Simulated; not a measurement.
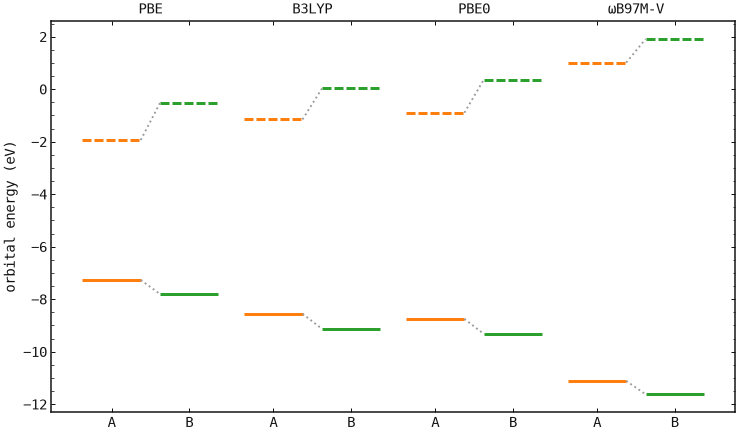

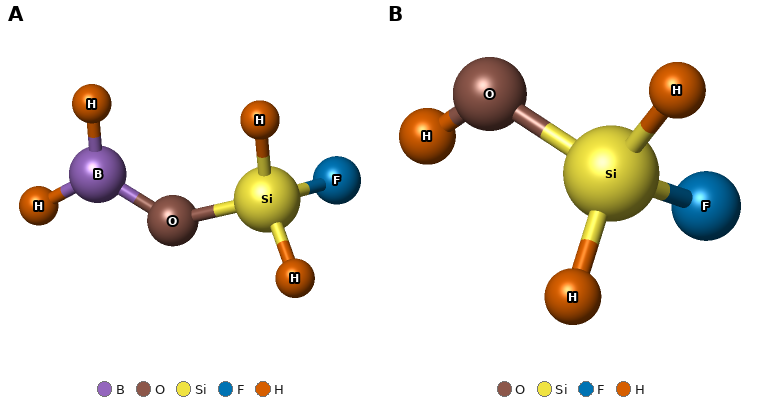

One change: A, BSiH₄OF (SMILES BO[SiH2]F), becomes B, SiH₃OF (SMILES O[SiH2]F). BH₂ on O is replaced by H. HOMO (solid) and LUMO (dashed) computed in def2-TZVPP at PBE0-D4/def2-TZVP geometries, both minima by their frequencies, gas phase. Empty levels above zero depend strongly on the basis.

What does the change do to HOMO and LUMO?

Answer. PBE: the HOMO falls by 0.54 eV, the LUMO rises by 1.42 eV, and the separation goes from 5.33 to 7.30 eV. B3LYP: the HOMO falls by 0.57 eV, the LUMO rises by 1.18 eV, and the separation goes from 7.41 to 9.16 eV. PBE0: the HOMO falls by 0.58 eV, the LUMO rises by 1.26 eV, and the separation goes from 7.85 to 9.69 eV. ωB97M-V: the HOMO falls by 0.51 eV, the LUMO rises by 0.90 eV, and the separation goes from 12.13 to 13.54 eV.

Do the functionals agree on the effect?

Answer. They agree on the direction for both levels; the HOMO shift lies between −0.58 and −0.51 eV and the LUMO shift between 0.90 and 1.42 eV, while the separations themselves differ by up to 6.8 eV between functionals.

Note: one conformer of each flexible molecule.
